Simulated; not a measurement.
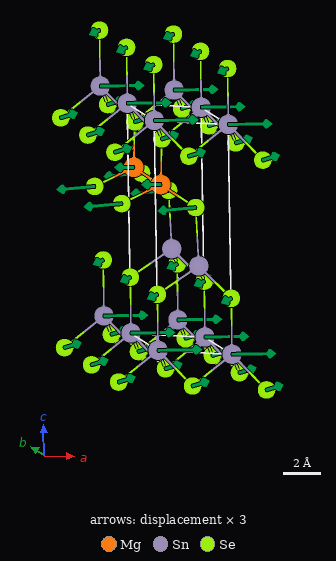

This is a relaxation of solid MgSn2Se3 (built on the MnCd2Te3-156 type type). The starting structure is drawn; green arrows show the displacements (the part carried along by the change of the cell is left out), 3 times their true length.

Style: ball-and-stick. Shown: the cell of the calculation, repeated 1 × 2 × 1 with one cell outlined, slightly off an axis.

Case: shaken.

The calculation used DFT, PBEsol, plane waves, PAW.

Input file:
```yaml
crystal:
  lattice:
    - [4.0873280756, 0.0111986743, -0.0785338862]
    - [-2.0339657061, 3.5574866497, 0.0888600791]
    - [-0.248716503, 0.1813587249, 12.8430356253]
  atoms:
    - { symbol: Mg, position: [0.3248099079, 0.686873604, 0.6761990859] }
    - { symbol: Sn, position: [-0.0008153762, -0.0104633795, 1.0016700798] }
    - { symbol: Sn, position: [0.6835938475, 0.3057181604, 0.3567826801] }
    - { symbol: Se, position: [0.0089806021, 0.0104706495, 0.2435988825] }
    - { symbol: Se, position: [0.6686380749, 0.3458348069, 0.607641966] }
    - { symbol: Se, position: [0.3467164879, 0.6835914973, 0.875280838] }
kpoints:
  mp_grid: { grid: [6, 6, 2] }
hamiltonian:
  xc: pbesol
scf:
  occupations: { method: fermi_dirac, width: 0.05 }
relax:
  f_tol: 0.01
  cell: {}
  max_steps: 120
```

Run as
```bash
dft run input.yaml --threads 2 --pin off --max-ram 2211MiB --backend cpu --events-out ev --progress --plain --runs-dir out
```

Question: What happened in the run?

Answer: Over 14 accepted moves (16 points after the start) the energy falls by 1.029 eV per cell of the calculation. Largest force component: 1.1 eV/Å at the start, 0.0044 eV/Å at the end. The pressure goes from 0.00 to 0.00 GPa. At 2 points the geometry stayed and the basis and grid were re-selected for the new cell (energy shift of 1.2 meV per cell of the calculation at most each time). The largest move relative to the cell is that of Sn2, 1.05 Å roughly along [3 −3 1]. By element the largest moves are Sn 1.05 Å, Se 0.94 Å, Mg 0.49 Å. Cell: a 4.088 → 4.187 Å (+2.4 %), b 4.099 → 4.187 Å (+2.2 %), c 12.847 → 11.784 Å (−8.3 %), α 87.5° → 69.3°, β 92.2° → 110.7°, γ 119.6° → 120.0°. Volume −12.6 %. Near-neighbour distances that change, for instance: Sn2–Se4 5.039 → 3.178 Å, Sn2–Se4 (another image) 4.983 → 3.178 Å, Sn3–Se5 5.002 → 3.288 Å, Sn3–Se5 (another image) 4.954 → 3.288 Å. Among the angles between lasting bonds that change: Sn2–Se4–Sn3 126.1° → 171.4°, Se4–Sn2–Se6 127.5° → 170.4°, Se4–Sn2–Se6 124.8° → 90.3°. Within 0.06 Å the space group is P1 at the start and R3m at the end; at a tighter tolerance it can be lower. Cost: 4.1 min on 2 threads of Arm Neoverse V2 (shared host), peak memory 0.61 GiB.
